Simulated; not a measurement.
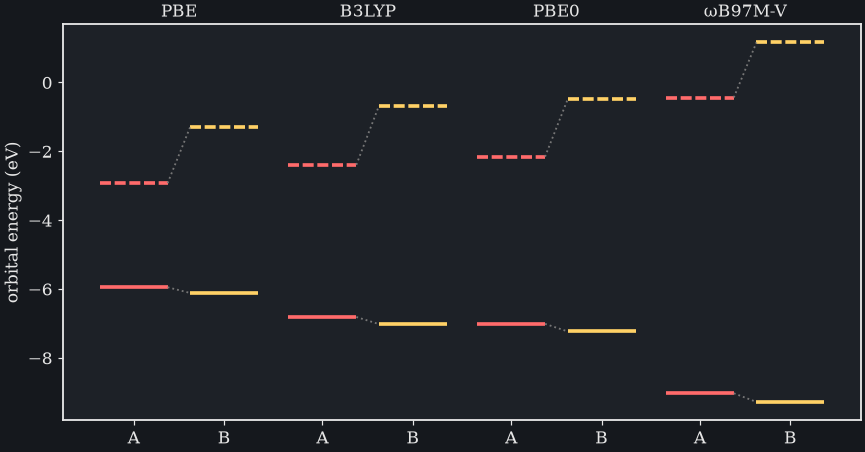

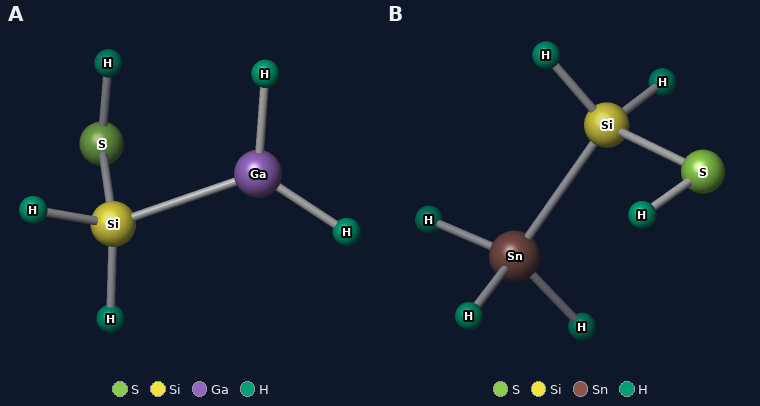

One change: A, GaSiH₅S (SMILES S[SiH2][GaH2]), becomes B, SnSiH₆S (SMILES S[SiH2][SnH3]). GaH₂ on Si is replaced by SnH₃. HOMO (solid) and LUMO (dashed) computed in def2-TZVPP at PBE0-D4/def2-TZVP geometries, both minima by their frequencies, gas phase. Empty levels above zero depend strongly on the basis.

Q: What does the change do to HOMO and LUMO?

A: PBE: the HOMO falls by 0.17 eV, the LUMO rises by 1.64 eV, and the separation goes from 3.02 to 4.83 eV. B3LYP: the HOMO falls by 0.21 eV, the LUMO rises by 1.72 eV, and the separation goes from 4.42 to 6.34 eV. PBE0: the HOMO falls by 0.22 eV, the LUMO rises by 1.67 eV, and the separation goes from 4.86 to 6.75 eV. ωB97M-V: the HOMO falls by 0.25 eV, the LUMO rises by 1.60 eV, and the separation goes from 8.59 to 10.44 eV.

Q: Do the functionals agree on the effect?

A: They agree on the direction for both levels; the HOMO shift lies between −0.25 and −0.17 eV and the LUMO shift between 1.60 and 1.72 eV, while the separations themselves differ by up to 5.6 eV between functionals.

Caveats: core potentials past krypton; spin-orbit coupling is left out, and with Sn it can shift these values.
